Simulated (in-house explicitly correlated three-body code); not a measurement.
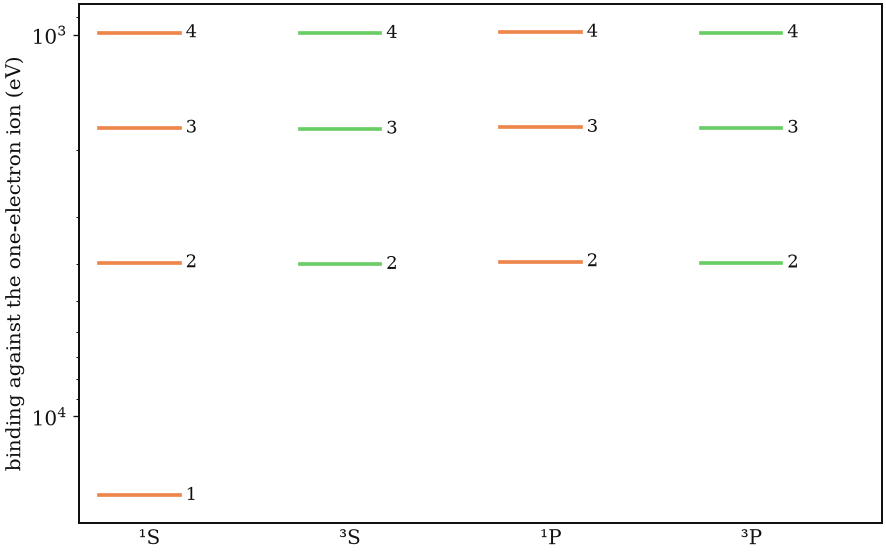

Two electrons around a point charge Z = 35.046. Computed variationally in 260 exponentially correlated functions with an in-house code, non-relativistic, converged to about 10⁻⁸ of the energy. The plot shows the bound S and P states that converged, by term and principal number n, on a logarithmic scale of binding.

Q: Describe the level scheme.

A: The ground state is bound by 16.12 keV. The n = 2 states drawn run, from the deepest, 2 ³S (4000 eV), 2 ³P (3964 eV), 2 ¹S (3960 eV), 2 ¹P (3934 eV). Exchange puts 2 ³S below 2 ¹S by 40.0 eV and 2 ³P below 2 ¹P by 30.3 eV. Quantum defects n − (Z − 1)/√(2 E(binding)): 2 ³S 0.014, 2 ³P 0.005, 2 ¹S 0.004, 2 ¹P −0.002.

The run behind this took 69 s of wall time on one thread of Arm Neoverse N1. The host was shared, so the time is rough.
